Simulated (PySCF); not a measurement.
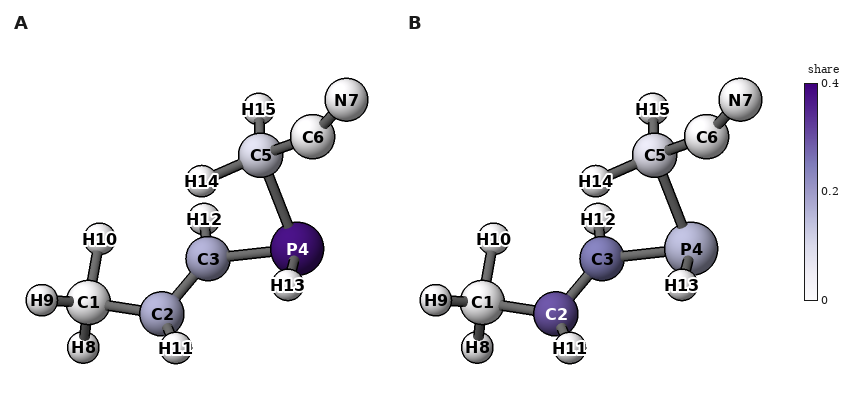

Each panel colours the atoms by their Löwdin share in one orbital (up to four of the largest shares; other atoms are shown as zero). Geometry: a distorted geometry made from a computed GFN2-xTB structure, not a minimum. Computed with B3LYP/def2-SVPD (PySCF 2.14.0).

### The panels show the HOMO, LUMO, in some order. Which is which?

A: HOMO, −7.07 eV; P4 0.38, C3 0.17, C2 0.17, C5 0.09
B: LUMO, −1.15 eV; C2 0.29, C3 0.24, P4 0.15, C5 0.07

Run time: the TDDFT B3LYP/def2-SVPD run behind this (15 atoms in its input) took 84 s on one thread (processor not recorded).
